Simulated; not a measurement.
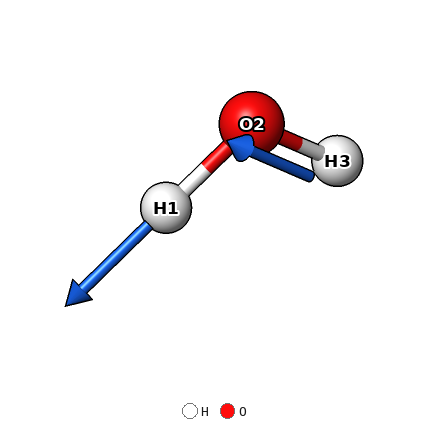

The arrows show one normal mode. Harmonic vibrations computed with RKS PBE0-D4/def2-TZVP at a stationary point of the same level.

What kind of motion is it?

Answer. Mostly out-of-phase stretching of 2 O–H bonds.

At what wavenumber does it lie?

Answer. 3959 cm⁻¹; it is mode 3 of 3 counted from the lowest.

Time and hardware: the PBE0-D4/def2-TZVP vibrational analysis behind this (3 atoms in its input) took 0.5 s of wall time on 4 threads (processor not recorded). The program was a development build.
